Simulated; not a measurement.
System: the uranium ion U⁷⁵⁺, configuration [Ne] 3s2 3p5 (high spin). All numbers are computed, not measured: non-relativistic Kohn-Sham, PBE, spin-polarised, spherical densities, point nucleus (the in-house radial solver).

Wanted: the electron density ρ(r) on a logarithmic scale.

The density falls from 510000 electrons/bohr³ at the inner end (r = 0.00055 bohr) to 0.001 at r = 0.479 bohr, a common measure of the size of an atom or ion. At the nucleus d ln ρ/dr is −180 per bohr, near the cusp value −2Z = −184. The steps in the slope mark the shells; the radial density has its minima at 0.022 and 0.10 bohr.

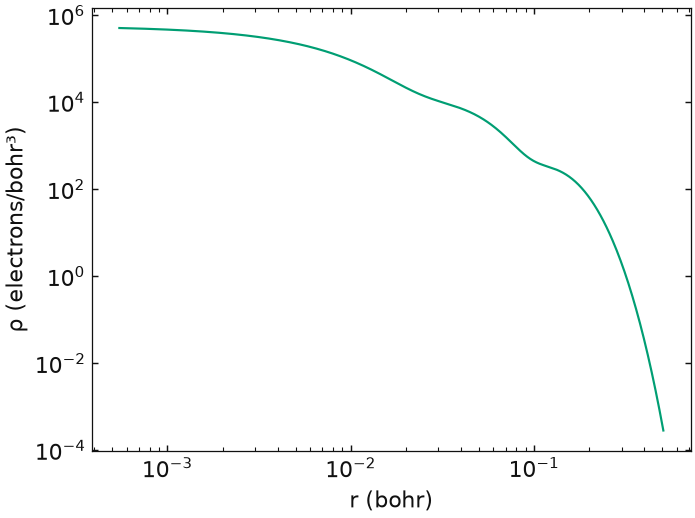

Run time: the run behind this took 0.09 s of wall time on one thread (processor not recorded).
